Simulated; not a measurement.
Consider WCSe₂O (slab).

```xyz
5
Lattice="3.2858 0.0000 0.0000 -1.6429 2.8455 0.0000 0.0000 0.0000 22.5187" Properties=species:S:1:pos:R:3 pbc="T T T"
W     0.0000    0.0000    5.6844
Se    0.0000    1.8970    7.3688
Se    0.0000    1.8970    4.0000
O    -0.2738    2.3713   10.7687
C    -0.2738    2.3713   11.9187
```

A point of a scan over the structure, not its minimum; not relaxed (largest force 1.6 eV/Å); PAW files of the earlier set (soft_1).

The calculation used DFT PBE+D3(BJ), scalar-relativistic, plane waves, PAW.

> Predict the valence pseudo-density and electron localisation function between the atoms.

C–O (1.15 Å): ρ is about 4 e/Å³ halfway; the ELF peaks at about 0.85 between the atoms (inside overlapping PAW spheres, so only a guide): a short, multiple covalent bond.

> Does the calculation give a band gap?

It is gapped, with a Kohn–Sham gap of 1.3 eV on the k-point mesh, an upper bound to the gap of this method.

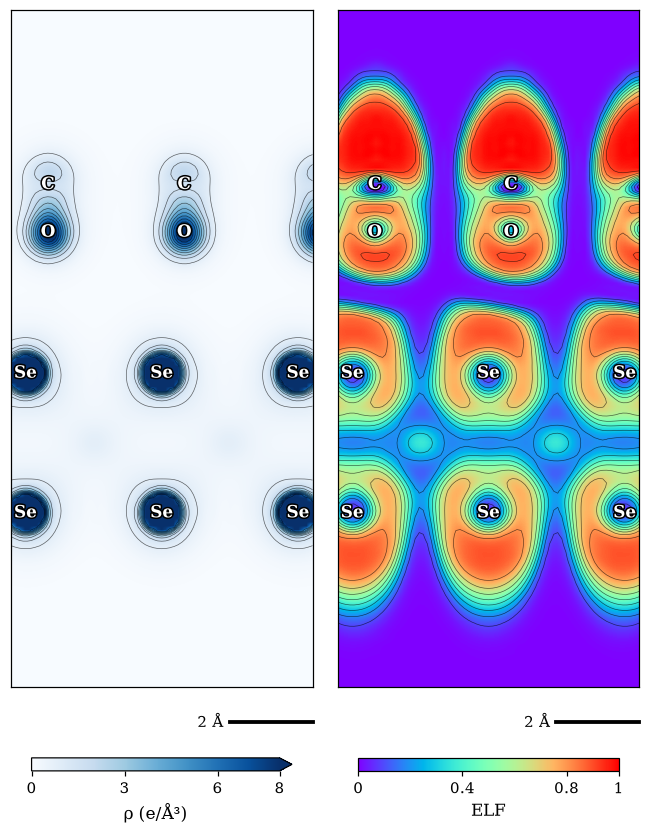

Computed valence pseudo-density and electron localisation function on the (100) plane of the calculation cell, a cut from vacuum to vacuum, in this order. Atoms just off the plane (W, 0.9 Å away) can leave unmarked features too.

Run time: the PBE+D3(BJ) single point behind this (5 atoms in its input) took 37 s of wall time on one thread of Arm Neoverse V2, with a peak memory of 0.53 GiB. Launch command: `dft run input.yaml --threads 1 --pin off --max-ram 3072MiB --backend cpu --events-out ev --progress --plain --runs-dir out`. The host was shared, so the time is rough. The program was a development build.
